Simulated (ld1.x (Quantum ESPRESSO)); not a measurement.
**Promethium: generating and testing an ultrasoft potential**

Task: generate the file, and judge it by its errors in other configurations, its logarithmic derivatives, its ghosts and its cutoff.

The numbers are computed with ld1.x (Quantum ESPRESSO) 7.5 (PBEsol, scalar-relativistic, spin-unpolarised reference atom).

## 1. Starting point

The settings as typed:

| Item | Value |
| --- | --- |
| element | promethium (Pm, Z = 61) |
| type | ultrasoft |
| frozen core | [Kr] |
| valence charge | 25 |
| reference configuration | 4d10 4f5 5s2 5p6 5d0 6s1 6p1 |
| partial waves | 5s (bound): rcut 2.30, rcutus 2.55 bohr; 6s (bound): rcut 2.30, rcutus 2.55 bohr; 5p (bound): rcut 2.20, rcutus 2.55 bohr; 6p (bound): rcut 2.20, rcutus 2.55 bohr; 4d (bound): rcut 1.00, rcutus 1.15 bohr; 5d (bound, empty): rcut 1.00, rcutus 1.15 bohr; 4f (bound): rcut 0.85, rcutus 1.05 bohr; 4f channel at 2.45 Ry: rcut 0.85, rcutus 1.05 bohr |
| local potential | all-electron potential smoothed inside 0.80 bohr (lloc = -1) |
| core correction | not asked for |
| augmentation charge | PSQ, inside the norm-conserving radii |

The nodes and maxima of the atom's own shells, from an earlier all-electron run, set the scale for the radii.

All-electron outer shells of the reference configuration (PBEsol, scalar-relativistic, ld1.x):

| shell | level (eV) | outermost node (bohr) | outermost maximum (bohr) |
| --- | --- | --- | --- |
| 4s | -318.21 | 0.31 | 0.55 |
| 4p | -237.64 | 0.31 | 0.58 |
| 4d | -123.88 | 0.29 | 0.60 |
| 5s | -43.19 | 0.70 | 1.29 |
| 5p | -23.95 | 0.75 | 1.46 |
| 6s | -4.24 | 1.73 | 3.68 |
| 4f | -3.42 | – | 0.64 |
| 5d | -2.76 | 0.86 | 2.15 |
| 6p | -1.78 | 2.08 | 4.96 |

## 2. The generation run

Contents of Pm.in:

```
 &input
   title='Pm', zed=61., rel=1, dft='PBESOL', iswitch=3,
   config='[Xe] 4f5 5d0 6s1 6p1',
   nld=4, rlderiv=2.75, eminld=-11.0, emaxld=5.0, deld=0.04
 /
 &inputp
   pseudotype=3, tm=.true., lloc=-1, rcloc=0.80,
   nlcc=.false.,
   which_augfun='PSQ', rmatch_augfun_nc=.true.,
   file_pseudopw='Pm.UPF', file_wfcaegen='ae.wfc', file_wfcncgen='nc.wfc', file_beta='beta', file_chi='chi', file_wfcusgen='us.wfc'
 /
8
5S  1  0   2.00   0.00  2.30  2.55  0.0
6S  2  0   1.00   0.00  2.30  2.55  0.0
5P  2  1   6.00   0.00  2.20  2.55  0.0
6P  3  1   1.00   0.00  2.20  2.55  0.0
4D  3  2  10.00   0.00  1.00  1.15  0.0
5D  4  2   0.00   0.00  1.00  1.15  0.0
4F  4  3   5.00   0.00  0.85  1.05  0.0
4F  4  3   0.00   2.45  0.85  1.05  0.0
 &test
   configts(1)='4d10 4f5 5s2 5p6 5d0 6s1 6p1'
 /
```

Started as:

```bash
$ ld1.x < Pm.in > Pm.out
```

What the program wrote to Pm.out (without the banner and most projector matrices):

```text
     Program LD1 v.7.5
     --------------------------- All-electron run ----------------------------

     Pm
     scalar relativistic calculation

     atomic number is 61.00
     dft =PBESOL   lsd =0 sic =0 latt =0  beta=0.20 tr2=1.0E-14
     Exchange-correlation= PBESOL
                           (   1   4  10   8   0   0   0)
     mesh =1259 r(mesh) = 100.89962 a.u. xmin = -7.00 dx = 0.01250
     1 Ry =  13.60569312 eV, c = 137.03599908

     n l     nl                  e(Ry)          e(Ha)          e(eV)
     1 0     1S 1( 2.00)     -3307.8892     -1653.9446    -45006.1258
     2 0     2S 1( 2.00)      -537.9180      -268.9590     -7318.7477
     2 1     2P 1( 6.00)      -480.4357      -240.2178     -6536.6603
     3 0     3S 1( 2.00)      -117.3543       -58.6772     -1596.6873
     3 1     3P 1( 6.00)       -99.3080       -49.6540     -1351.1544
     4 0     4S 1( 2.00)       -23.3883       -11.6941      -318.2134
     4 1     4P 1( 6.00)       -17.4661        -8.7331      -237.6387
     3 2     3D 1(10.00)       -74.5649       -37.2825     -1014.5077
     5 0     5S 1( 2.00)        -3.1742        -1.5871       -43.1867
     5 1     5P 1( 6.00)        -1.7606        -0.8803       -23.9541
     4 2     4D 1(10.00)        -9.1048        -4.5524      -123.8777
     4 3     4F 1( 5.00)        -0.2516        -0.1258        -3.4234
     5 2     5D 1( 0.00)        -0.2025        -0.1013        -2.7553
     6 0     6S 1( 1.00)        -0.3115        -0.1557        -4.2379
     6 1     6P 1( 1.00)        -0.1309        -0.0655        -1.7813

     final scf error:  2.0E-15 reached in  30 iterations

     Etot =  -20033.766071 Ry,  -10016.883036 Ha, -272573.273264 eV

     Ekin =   21367.824049 Ry,   10683.912025 Ha,  290724.056723 eV
     Encl =  -48715.863723 Ry,  -24357.931862 Ha, -662813.092041 eV
     Eh   =    7764.226524 Ry,    3882.113262 Ha,  105637.683422 eV
     Exc  =    -449.952921 Ry,    -224.976461 Ha,   -6121.921368 eV

     normalization and overlap integrals

     s(1S/1S) =  1.000000  <r> =   0.0232  <r2> =    0.0007  r(max) =   0.0148
     s(2S/2S) =  1.000000  <r> =   0.0990  <r2> =    0.0116  r(max) =   0.0843
     s(2P/2P) =  1.000000  <r> =   0.0871  <r2> =    0.0093  r(max) =   0.0673
     s(3S/3S) =  1.000000  <r> =   0.2606  <r2> =    0.0776  r(max) =   0.2379
     s(3P/3P) =  1.000000  <r> =   0.2589  <r2> =    0.0777  r(max) =   0.2350
     s(4S/4S) =  1.000000  <r> =   0.5930  <r2> =    0.3969  r(max) =   0.5497
     s(4P/4P) =  1.000000  <r> =   0.6280  <r2> =    0.4486  r(max) =   0.5779
     s(3D/3D) =  1.000000  <r> =   0.2363  <r2> =    0.0657  r(max) =   0.1924
     s(5S/5S) =  1.000000  <r> =   1.4395  <r2> =    2.3317  r(max) =   1.2861
     s(5P/5P) =  1.000000  <r> =   1.6897  <r2> =    3.2457  r(max) =   1.4574
     s(4D/4D) =  1.000000  <r> =   0.6885  <r2> =    0.5504  r(max) =   0.6000
     s(4F/4F) =  1.000000  <r> =   1.0586  <r2> =    1.5745  r(max) =   0.6387
     s(5D/5D) =  1.000000  <r> =   3.1227  <r2> =   12.0528  r(max) =   2.1471
     s(6S/6S) =  1.000000  <r> =   4.2877  <r2> =   20.8393  r(max) =   3.6753
     s(6P/6P) =  1.000000  <r> =   5.8042  <r2> =   38.3516  r(max) =   4.9611

     ------------------------ End of All-electron run ------------------------

     --------------------- Generating US pseudopotential ---------------------

      Generating local potential from pseudized AE potential:
      Matching radius rcloc =   0.8000

      Local pseudo, rcloc= 0.810 Estimated cut-off energy=    37.55 Ry
      Wfc-us  5S rcutus= 2.558  Estimated cut-off energy=     8.66 Ry
      Wfc-us  6S rcutus= 2.558  Estimated cut-off energy=    17.63 Ry
      Wfc-us  5P rcutus= 2.558  Estimated cut-off energy=    12.96 Ry
      Wfc-us  6P rcutus= 2.558  Estimated cut-off energy=    23.64 Ry
      Wfc-us  4D rcutus= 1.149  Estimated cut-off energy=    92.70 Ry
      Wfc-us  5D rcutus= 1.149  Estimated cut-off energy=   163.28 Ry
      Wfc-us  4F rcutus= 1.040  Estimated cut-off energy=   144.14 Ry
      Wfc-us  4F rcutus= 1.040  Estimated cut-off energy=   165.82 Ry

     Q pseudized with Bessel functions
     Expected ecutrho=     810.3985 due to l1=  3   l2=  3

     ------------------- End of pseudopotential generation -------------------

     [... the all-electron block is printed once more ...]


     Computing logarithmic derivative in   2.73983
     Computing logarithmic derivative in   2.73983
     Computing the partial wave expansion
     R is outside the sphere for l=    0 j= 0.00
     R is outside the sphere for l=    0 j= 0.00
     R is outside the sphere for l=    1 j= 0.00
     R is outside the sphere for l=    1 j= 0.00
     R is outside the sphere for l=    2 j= 0.00
     R is outside the sphere for l=    2 j= 0.00
     R is outside the sphere for l=    3 j= 0.00
     R is outside the sphere for l=    3 j= 0.00

     ---------------------- Testing the pseudopotential ----------------------

     Pm
     scalar relativistic calculation

     atomic number is 61.00   valence charge is 25.00
     dft =PBESOL   lsd =0 sic =0 latt =0  beta=0.20 tr2=1.0E-14
     mesh =1259 r(mesh) = 100.89962 xmin = -7.00 dx = 0.01250

     n l     nl             e AE (Ry)        e PS (Ry)    De AE-PS (Ry)
     3 2     4D   1(10.00)       -9.10484       -9.10482       -0.00003
     4 3     4F   1( 5.00)       -0.25162       -0.25155       -0.00006
     1 0     5S   1( 2.00)       -3.17417       -3.17415       -0.00001
     2 1     5P   1( 6.00)       -1.76060       -1.76059       -0.00001
     4 2     5D   1( 0.00)       -0.20251       -0.20246       -0.00005
     2 0     6S   1( 1.00)       -0.31148       -0.31148       -0.00000
     3 1     6P   1( 1.00)       -0.13092       -0.13092       -0.00000

     eps = 5.1E-15  iter = 11

     Etot =  -20033.766071 Ry,  -10016.883036 Ha, -272573.273264 eV
     Etotps =  -579.564825 Ry,    -289.782412 Ha,   -7885.381151 eV

     Ekin =     185.830651 Ry,      92.915325 Ha,    2528.354807 eV
     Encl =   -1447.986200 Ry,    -723.993100 Ha,  -19700.855879 eV
     Ehrt =     483.390687 Ry,     241.695343 Ha,    6576.865341 eV
     Ecxc =     -43.109546 Ry,     -21.554773 Ha,    -586.535249 eV
     Epseu=     242.309583 Ry,     121.154792 Ha,    3296.789829 eV

     ---------------------- End of pseudopotential test ----------------------
```

It took 2.7 s on 1 thread of Intel Xeon 6975P-C, shared host. (Generation and the later configuration tests together.)

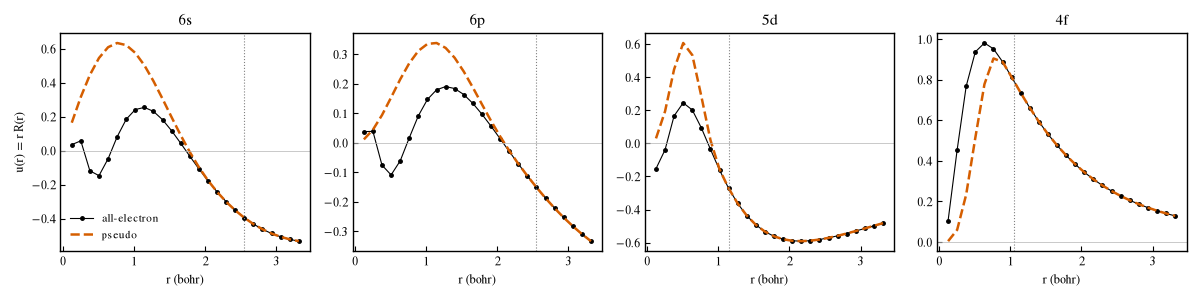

All-electron and pseudo partial waves (6s, 6p, 5d, 4f), with the matching radii dotted. The curves join 26 sampled radii, too few to resolve the innermost nodes.

## 3. Testing the new file in other configurations

Contents of Pm.test.in:

```
 &input
   title='Pm', zed=61., rel=1, dft='PBESOL', iswitch=2,
   config='[Xe] 4f5 5d0 6s1 6p1'
 /
 &test
   file_pseudo='Pm.UPF', nconf=8,
   configts(1)='4d10 4f5 5s2 5p6 5d0 6s1 6p1',
   configts(2)='4d10 4f5 5s2 5p6 5d0 6s2 6p0',
   configts(3)='4d10 4f5 5s2 5p6 5d0 6s1 6p0',
   configts(4)='4d10 4f5 5s2 5p6 5d0 6s0 6p0',
   configts(5)='4d10 4f4 5s2 5p6 5d1 6s1 6p0',
   configts(6)='4d10 4f6 5s2 5p6 5d0 6s0 6p0',
   configts(7)='4d10 4f5 5s2 5p6 5d1 6s0 6p0',
   configts(8)='4d10 4f5 5s2 5p6 5d0.5 6s1.5 6p0'
 /
```

Started as:

```bash
$ ld1.x < Pm.test.in > Pm.test.out
```

Pm.test.out, the pseudopotential blocks:

```text
     ---------------------- Testing the pseudopotential ----------------------

     Pm
     scalar relativistic calculation

     atomic number is 61.00   valence charge is 25.00
     dft =PBESOL   lsd =0 sic =0 latt =0  beta=0.20 tr2=1.0E-14
     mesh =1259 r(mesh) = 100.89962 xmin = -7.00 dx = 0.01250

     n l     nl             e AE (Ry)        e PS (Ry)    De AE-PS (Ry)
     3 2     4D   1(10.00)       -9.10484       -9.10482       -0.00003
     4 3     4F   1( 5.00)       -0.25162       -0.25155       -0.00006
     1 0     5S   1( 2.00)       -3.17417       -3.17415       -0.00001
     2 1     5P   1( 6.00)       -1.76060       -1.76059       -0.00001
     4 2     5D   1( 0.00)       -0.20251       -0.20246       -0.00005
     2 0     6S   1( 1.00)       -0.31148       -0.31148       -0.00000
     3 1     6P   1( 1.00)       -0.13092       -0.13092       -0.00000

     eps = 2.9E-15  iter = 26

     Etot =  -20033.766071 Ry,  -10016.883036 Ha, -272573.273264 eV
     Etotps =  -579.564827 Ry,    -289.782414 Ha,   -7885.381186 eV

     Ekin =     185.830659 Ry,      92.915329 Ha,    2528.354915 eV
     Encl =   -1447.986206 Ry,    -723.993103 Ha,  -19700.855967 eV
     Ehrt =     483.390688 Ry,     241.695344 Ha,    6576.865359 eV
     Ecxc =     -43.109546 Ry,     -21.554773 Ha,    -586.535250 eV
     Epseu=     242.309578 Ry,     121.154789 Ha,    3296.789757 eV

     ---------------------- End of pseudopotential test ----------------------

     ---------------------- Testing the pseudopotential ----------------------

     Pm
     [...]
     n l     nl             e AE (Ry)        e PS (Ry)    De AE-PS (Ry)
     3 2     4D   1(10.00)       -9.01464       -8.98290       -0.03174  !
     4 3     4F   1( 5.00)       -0.16088       -0.14832       -0.01256  !
     1 0     5S   1( 2.00)       -3.07958       -3.08187        0.00228
     2 1     5P   1( 6.00)       -1.66715       -1.67431        0.00716  !
     4 2     5D   1( 0.00)       -0.13369       -0.14114        0.00745  !
     2 0     6S   1( 2.00)       -0.26167       -0.26131       -0.00036
     3 1     6P   1( 0.00)       -0.08849       -0.09080        0.00231

     eps = 3.4E-15  iter = 18

     Etot =  -20033.942866 Ry,  -10016.971433 Ha, -272575.678672 eV
     Etotps =  -579.740135 Ry,    -289.870067 Ha,   -7887.766362 eV
     dEtot_ae =      -0.176794 Ry
     dEtot_ps =      -0.175307 Ry,   Delta E=      -0.001487 Ry

     [...]
     ---------------------- End of pseudopotential test ----------------------

     ---------------------- Testing the pseudopotential ----------------------

     Pm
     [...]
     n l     nl             e AE (Ry)        e PS (Ry)    De AE-PS (Ry)
     3 2     4D   1(10.00)       -9.45586       -9.43710       -0.01876  !
     4 3     4F   1( 5.00)       -0.60282       -0.59519       -0.00763  !
     1 0     5S   1( 2.00)       -3.52678       -3.52684        0.00006
     2 1     5P   1( 6.00)       -2.11321       -2.11637        0.00316
     4 2     5D   1( 0.00)       -0.53494       -0.53957        0.00463
     2 0     6S   1( 1.00)       -0.61061       -0.60932       -0.00129
     3 1     6P   1( 0.00)       -0.38535       -0.38732        0.00197

     eps = 6.6E-15  iter = 21

     Etot =  -20033.509903 Ry,  -10016.754951 Ha, -272569.787911 eV
     Etotps =  -579.307892 Ry,    -289.653946 Ha,   -7881.885402 eV
     dEtot_ae =       0.256169 Ry
     dEtot_ps =       0.256935 Ry,   Delta E=      -0.000767 Ry

     [...]
     ---------------------- End of pseudopotential test ----------------------

     ---------------------- Testing the pseudopotential ----------------------

     Pm
     [...]
     n l     nl             e AE (Ry)        e PS (Ry)    De AE-PS (Ry)
     3 2     4D   1(10.00)       -9.97186       -9.99639        0.02453  !
     4 3     4F   1( 5.00)       -1.11842       -1.13176        0.01335  !
     1 0     5S   1( 2.00)       -4.04851       -4.05071        0.00220
     2 1     5P   1( 6.00)       -2.63052       -2.62958       -0.00094
     4 2     5D   1( 0.00)       -0.99548       -0.99183       -0.00365
     2 0     6S   1( 0.00)       -0.98657       -0.98802        0.00145
     3 1     6P   1( 0.00)       -0.70339       -0.70093       -0.00246

     eps = 9.9E-15  iter = 69

     Etot =  -20032.713119 Ry,  -10016.356560 Ha, -272558.947124 eV
     Etotps =  -578.511458 Ry,    -289.255729 Ha,   -7871.049363 eV
     dEtot_ae =       1.052952 Ry
     dEtot_ps =       1.053370 Ry,   Delta E=      -0.000418 Ry

     [...]
     ---------------------- End of pseudopotential test ----------------------
```

4 tests gave no usable energy difference (4d10 4f4 5s2 5p6 5d1 6s1 6p0; 4d10 4f6 5s2 5p6 5d0 6s0 6p0; 4d10 4f5 5s2 5p6 5d1 6s0 6p0; 4d10 4f5 5s2 5p6 5d0.5 6s1.5 6p0); the test run stopped with "negative rho".

The tests as a table, with energies relative to 4d10 4f5 5s2 5p6 5d0 6s1 6p1.

| valence configuration | charge | ΔE all-electron (eV) | error AE − PS (meV) |
| --- | --- | --- | --- |
| 4d10 4f5 5s2 5p6 5d0 6s2 6p0 | 0 | -2.405 | -20 |
| 4d10 4f5 5s2 5p6 5d0 6s1 6p0 | +1 | 3.485 | -10 |
| 4d10 4f5 5s2 5p6 5d0 6s0 6p0 | +2 | 14.326 | -5.7 |

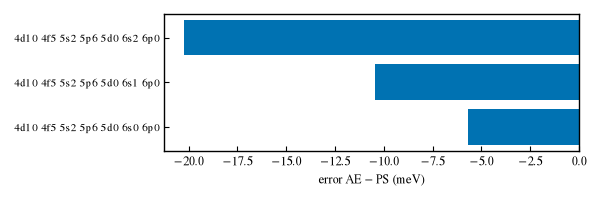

Error of the potential in each test configuration.

## 4. Logarithmic derivatives

Taken from the files of the generation run. The phase is arctan(r·u′/u) with u = r·R, unwrapped, with energies in Ry. A pole is an energy at which the radial function vanishes at the test radius. The pseudo phase is shifted by a multiple of π to meet the all-electron one at the reference energy. Levels narrower than the energy grid can be missing from the poles. Left out: s, p, d, where the overlap operator is not positive , so their phases aren't trusted. The last column is the largest difference on the grid between −1 and +1 Ry.

| channel | radius (bohr) | reference (Ry) | poles AE | poles PS | window around the reference with phases within 0.05 rad (Ry) | largest difference near zero (rad) |
| --- | --- | --- | --- | --- | --- | --- |
| f | 2.74 | -0.25 | -0.17, 4.01 | -0.17, 4.01 | the whole range | 0.000 |

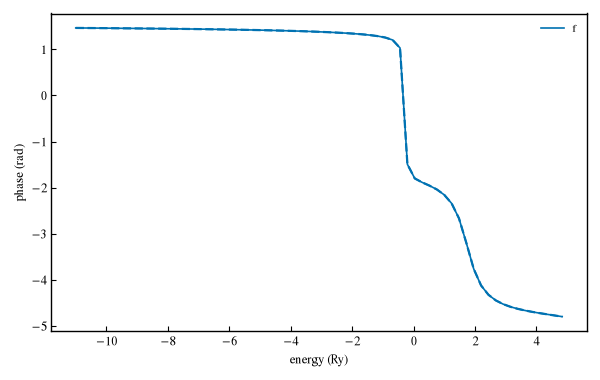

All-electron (solid) and pseudo (dashed) phases against energy.

## 5. Plane-wave convergence, by spherical Bessel functions

A separate test, outside the generator: the pseudo-atom's Hamiltonian at the reference potential is diagonalised in spherical Bessel functions j_l(qr) that vanish at 20 bohr, with q² up to the cutoff.

No cutoffs are read. The overlap operator is not positive in s, p, d (lowest eigenvalue -2.377), so the test is not defined there. The ghost test is not conclusive.

## 6. What came out

| quantity | value |
| --- | --- |
| cutoffs | not determined |
| bound ghosts | not determined |
| largest test error (AE − PS) | -20 meV, for 4d10 4f5 5s2 5p6 5d0 6s2 6p0 (4 tests unsolved) |
| largest phase difference near zero energy, channels read | 0.000 rad |
| lowest eigenvalue of the overlap (Bessel basis) | -2.377 (d) |
| density cutoff estimated by the generator | 810 Ry |

In words: The overlap operator is not positive definite in s, p, d, so a plane-wave run would break down once the basis is large enough. By total energies transferability is good where solved: the largest error is 20 meV on 2.4 eV, for 4d10 4f5 5s2 5p6 5d0 6s2 6p0. The test run broke off, so later configurations gave nothing; the verdict rests on few tests. No cutoffs are read. Ghosts could not be judged. Near zero energy the phases of the channels with partial waves that could be evaluated agree within 0.001 rad.
